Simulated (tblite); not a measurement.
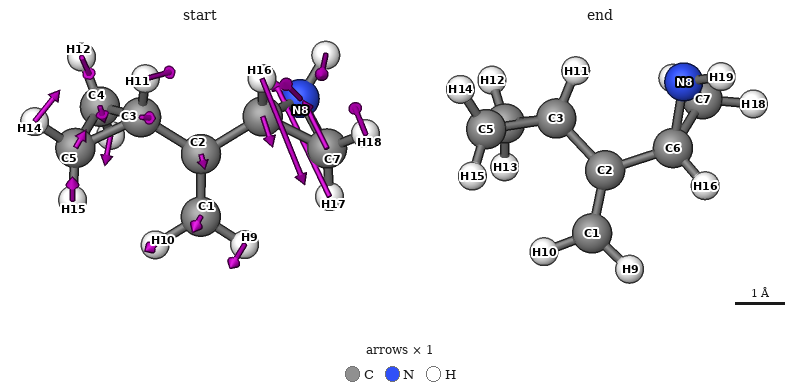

The structure of C$_{7}$H$_{11}$N before (left) and after (right) a relaxation, at one scale. The purple arrows give the displacements, at their true length.

Style: ball-and-stick. Shown face on.

Level of theory: tblite 0.8.0, GFN2-xTB geometry optimisation, gas phase. 

Describe what moved and what it gained.

Answer. After 215 geometry steps the energy has fallen by 14.4 kcal/mol. The largest move after the best rigid fit is that of H17, 2.84 Å. Largest moves by element: H 2.84 Å, N 1.73 Å, C 1.26 Å. Some distances before and after: C5–H14 1.128 → 1.079 Å, C4–C5 1.530 → 1.491 Å, C1–H10 1.111 → 1.075 Å, C6–H16 1.115 → 1.089 Å. Bond angles that change, for instance: C4–C5–H14 109.2° → 118.5°, C2–C3–C4 112.3° → 120.5°, H12–C4–H13 120.1° → 113.9°. Among other motions, torsion angles change about C2–C6 by about 130°, C2–C3 by about 25°. The run took 1.5 s on 1 thread of Arm Neoverse V1 (shared host).
